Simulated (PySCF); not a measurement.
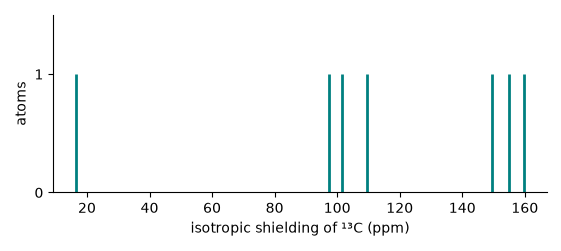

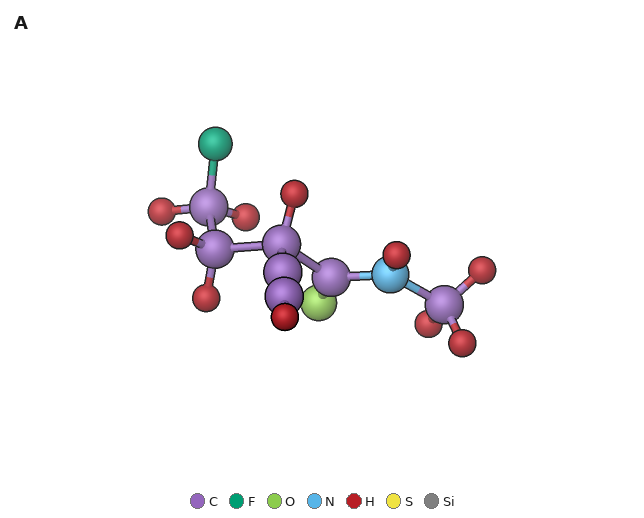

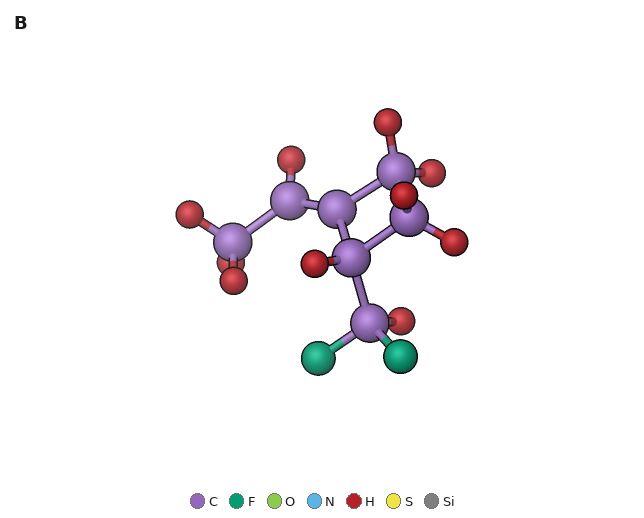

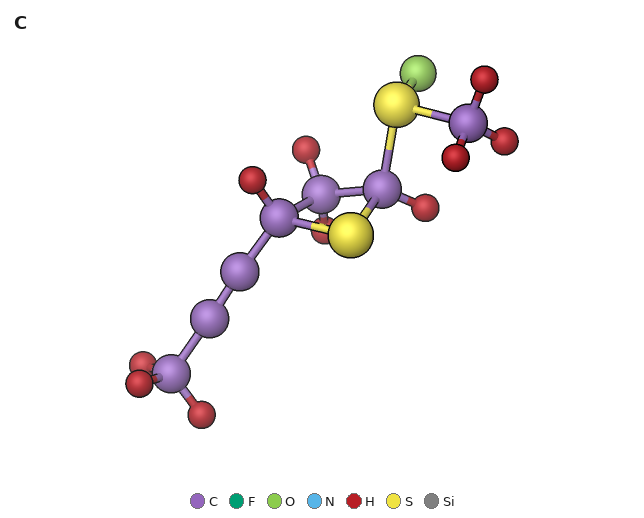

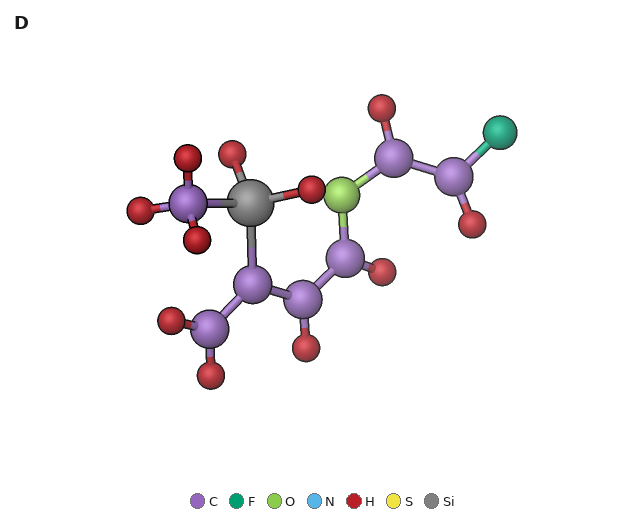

The sticks are computed shieldings of one of the molecules, for one fixed geometry (GFN2-xTB) with near-equal lines merged to their mean. Low shielding means a high chemical shift. Method: GIAO PBE0/pcSseg-1 NMR shielding, non-relativistic, gas phase (PySCF 2.14.0).

> Which molecule gives this pattern?

A, `C#C[C@H](CCF)C(=O)NC`. Its 7 C atoms give lines at 16.4, 97.2, 101.6, 109.6, 149.5, 154.8, 159.8 ppm.

The geometry is semi-empirical. Around Si such bond lengths and angles can be off by a tenth of an ångström or more and by several degrees, and values that hang on the shape move with them.

Run times: 4 timed runs behind this (PBE0/pcSseg-1 NMR shielding; inputs of 19 to 21 atoms) took 91 s to 1.8 min of wall time each, on one thread of Intel Xeon at 2.7 GHz. The hosts were shared with other jobs, which can slow a run.
